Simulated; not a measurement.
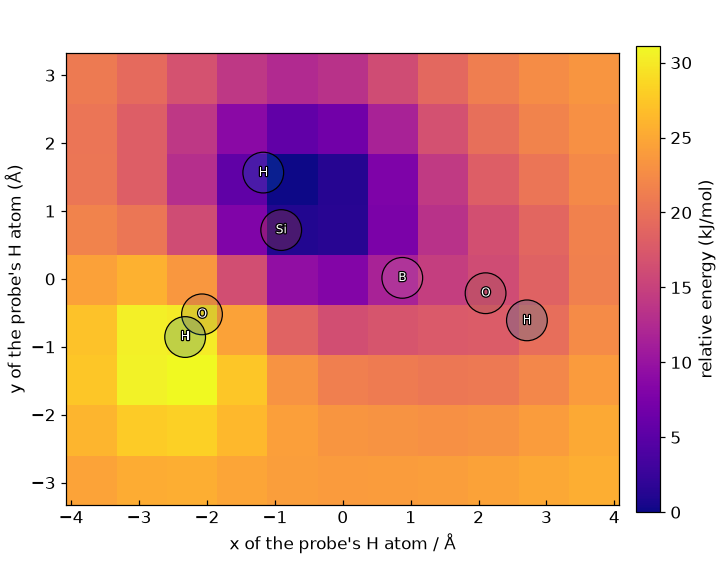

Energy landscape of BH₃O₂Si (SMILES OB=[SiH]O) with the probe HF. The probe is moved over a plane parallel to the molecule's main plane, 2.99 Å above it. The first coordinate is: x of the probe's H atom; the second: y of the probe's H atom. Nothing is relaxed (molecule and probe rigid, the probe upright with H nearest the plane). The scan uses an 11 × 9 grid. All energies are given in kJ/mol relative to the lowest grid point. These are results of an electronic-structure code, RKS PBE0-D4/def2-SVPD, not measurements.

In the figure: one coloured cell a grid point, labelled circles for the molecule's atoms, projected on the plane. 

Q: Summarise what can be read from the map.

A: The lowest grid point is at x of the probe's H atom = −0.74 Å, y of the probe's H atom = 1.48 Å. The bottom of the well lies between grid points, at about x of the probe's H atom = −0.47 Å, y of the probe's H atom = 1.17 Å, about 1.1 kJ/mol lower on the interpolated surface. No other kind of well shows on this grid. The highest grid point, x of the probe's H atom = −2.22 Å, y of the probe's H atom = −1.48 Å, lies 31.1 kJ/mol above the lowest. Fitted over the points near the minimum, the curvatures are about 0.13 and 0.17 eV/Å² along the soft and the stiff direction.

Grid values (kJ/mol):

| y of the probe's H atom ↓, x of the probe's H atom → | −3.70 | −2.96 | −2.22 | −1.48 | −0.74 | 0.00 | 0.74 | 1.48 | 2.22 | 2.96 | 3.70 |
| --- | --- | --- | --- | --- | --- | --- | --- | --- | --- | --- | --- |
| 2.96 | 20.9 | 19.2 | 16.7 | 14.0 | 12.5 | 13.4 | 16.1 | 19.1 | 21.2 | 22.5 | 23.4 |
| 2.22 | 20.4 | 18.1 | 14.0 | 8.8 | 5.5 | 6.8 | 11.7 | 16.6 | 19.7 | 21.7 | 23.0 |
| 1.48 | 20.5 | 18.1 | 13.0 | 5.5 | 0.0 | 1.3 | 7.8 | 14.2 | 18.0 | 20.3 | 22.3 |
| 0.74 | 21.8 | 20.5 | 16.1 | 8.0 | 1.1 | 1.4 | 7.6 | 13.4 | 16.5 | 18.9 | 21.6 |
| 0.00 | 24.4 | 25.7 | 23.5 | 16.3 | 9.4 | 8.2 | 11.6 | 14.7 | 16.1 | 18.4 | 21.5 |
| −0.74 | 27.0 | 30.4 | 30.2 | 24.6 | 18.5 | 16.4 | 17.1 | 17.6 | 17.8 | 19.7 | 22.4 |
| −1.48 | 27.4 | 30.6 | 31.1 | 27.4 | 23.2 | 21.4 | 21.0 | 20.7 | 20.7 | 22.1 | 23.9 |
| −2.22 | 26.0 | 27.8 | 28.2 | 26.3 | 24.2 | 23.4 | 23.1 | 23.0 | 23.2 | 24.1 | 25.1 |
| −2.96 | 24.7 | 25.4 | 25.5 | 24.8 | 24.1 | 23.9 | 24.0 | 24.2 | 24.5 | 25.0 | 25.5 |

Time for the 99 points that were run: 13 min on 1 thread of Arm Neoverse V1, with other jobs on the host.
